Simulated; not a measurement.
# ZnO (slab): what the fields show

Input

```
crystal:
  lattice:
    - [3.2718507662, 0.0, 0.0]
    - [-1.6359253831, 2.8335058809, 0.0]
    - [0.0, 0.0, 17.5]
  atoms:
    - { symbol: Zn, position: [0.3333333333, 0.6666666667, 0.2571428571] }
    - { symbol: O, position: [0.6666666667, 0.3333333333, 0.2571428571] }
    - { symbol: Zn, position: [1.2222222222, -0.2222222222, 0.4868571429] }
    - { symbol: O, position: [0.8888888889, 0.1111111111, 0.4868571429] }
basis:
  ecutwfc: 420
kpoints:
  mp_grid: { grid: [9, 9, 1] }
hamiltonian:
  xc: pbe
  pseudopotentials: { kind: paw, paw: { folder: soft_1 } }
  dispersion: d3bj
scf:
  occupations: { method: gaussian, width: 0.05 }
output:
  forces: true
  eigenvalues: true
  write_density: true
  write_potential: true
  elf: true
  volumetric_format: npy
efield:
  axis: 3
  dipole_correction: true
  ramp_width: 0.04
```

Command:

```sh
dft run input.yaml --threads 1 --pin off --max-ram 3072MiB --backend cpu --events-out ev --progress --plain --runs-dir out
```

A point of a scan over the structure, not its minimum; PAW files of the earlier set (soft_1).

The calculation used DFT PBE+D3(BJ), scalar-relativistic, plane waves, PAW.

The density is the valence pseudo-density of a PAW calculation; it isn't the true density close to the nuclei.

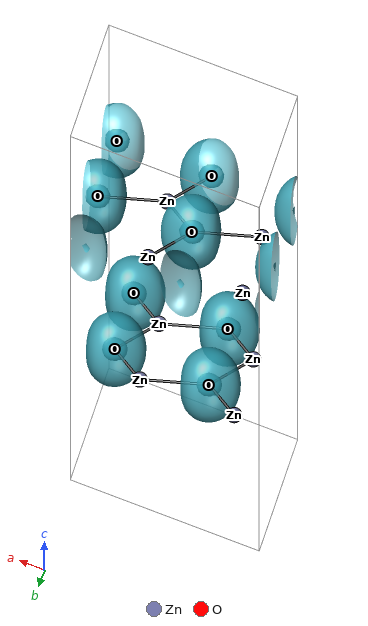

Figure 1. Isosurface of the electron localisation function at 0.65 (cyan), seen at an oblique angle. Core shells and regions of very low density are left out. Sticks mark near contacts.

> Describe the localisation domains.

At this value the surface marks out two regions wrapped around O (the valence shell of each), counted in one cell of 4 atoms. Counts are for one cell; the picture repeats the cell along the surface. Along the contacts the grid gives the following. Zn–O (1.89 Å): the ELF peaks at about 0.80 in the valence shell of O, 0.6 Å from its nucleus, and is about 0.25 at the midpoint; no localised pair shows between them.

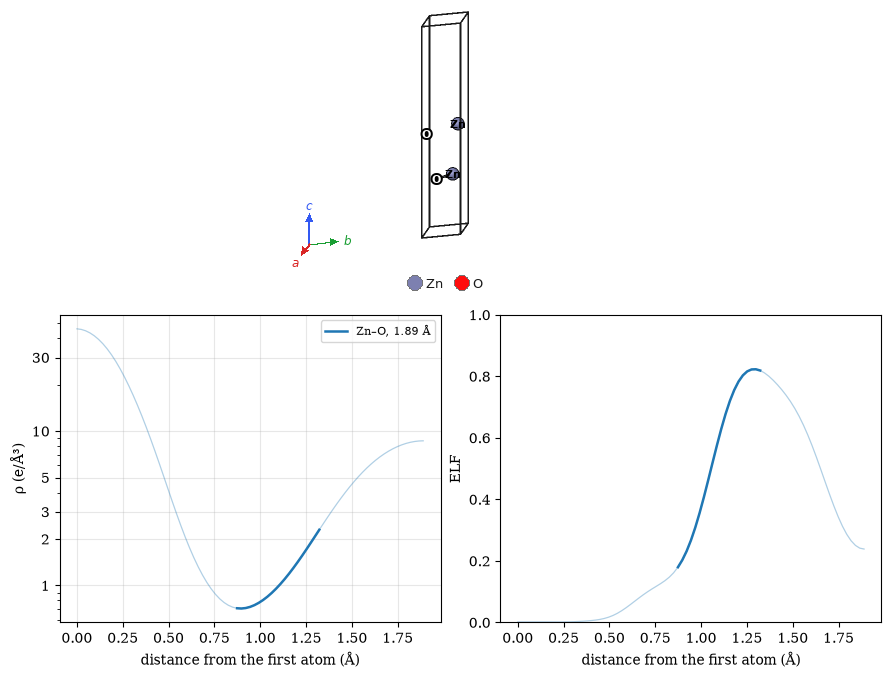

Figure 2. Valence electron density and ELF along straight lines between neighbouring atoms. Thin, pale parts lie inside the atomic spheres. The structure is drawn too.

> What can be read from the curves?

Zn–O (1.89 Å): the density is about 0.73 e/Å³ at the midpoint; the ELF peaks at about 0.80 in the valence shell of O, 0.6 Å from its nucleus, and is about 0.25 at the midpoint: no localised pair shows between them.

> Metal or insulator at this level of theory?

It is gapped, with a Kohn–Sham gap of 1.3 eV on the k-point mesh, an upper bound to the gap of this method.

Timing: the PBE+D3(BJ) single point behind this (4 atoms in its input) took 8.9 s of wall time on one thread of Arm Neoverse V2, with a peak memory of 0.37 GiB. The host was shared, and the program was a development build.
